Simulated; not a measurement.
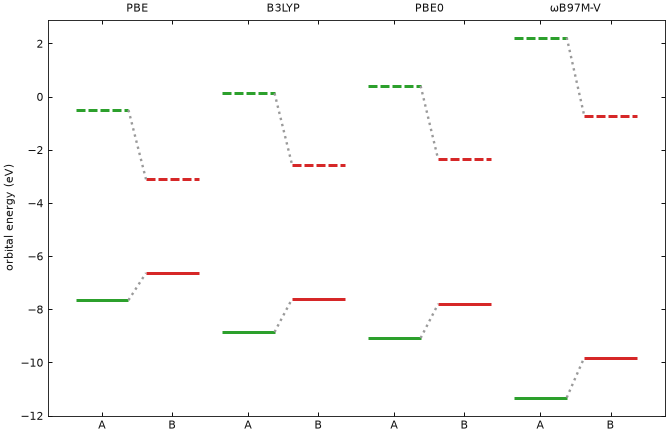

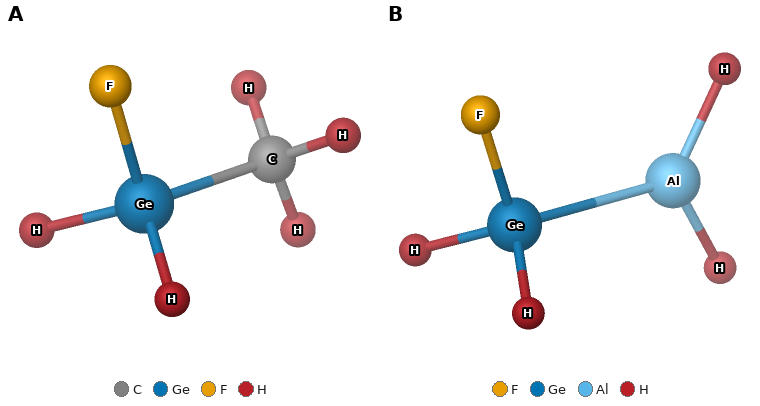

One change: A, CH₅FGe (SMILES [CH3][GeH2][F]), becomes B, AlGeH₄F (SMILES [F][GeH2][AlH2]). CH₃ on Ge is replaced by AlH₂. HOMO (solid) and LUMO (dashed) computed in def2-TZVPP at PBE0-D4/def2-TZVP geometries, both minima by their frequencies, gas phase. Empty levels above zero depend strongly on the basis.

What does the change do to HOMO and LUMO?

Answer. PBE: the HOMO rises by 1.02 eV, the LUMO falls by 2.61 eV, and the separation goes from 7.15 to 3.53 eV. B3LYP: the HOMO rises by 1.25 eV, the LUMO falls by 2.69 eV, and the separation goes from 8.98 to 5.04 eV. PBE0: the HOMO rises by 1.28 eV, the LUMO falls by 2.77 eV, and the separation goes from 9.48 to 5.43 eV. ωB97M-V: the HOMO rises by 1.51 eV, the LUMO falls by 2.95 eV, and the separation goes from 13.55 to 9.09 eV.

Do the functionals agree on the effect?

Answer. They agree on the direction for both levels; the HOMO shift lies between 1.02 and 1.51 eV and the LUMO shift between −2.95 and −2.61 eV, while the separations themselves differ by up to 6.4 eV between functionals.
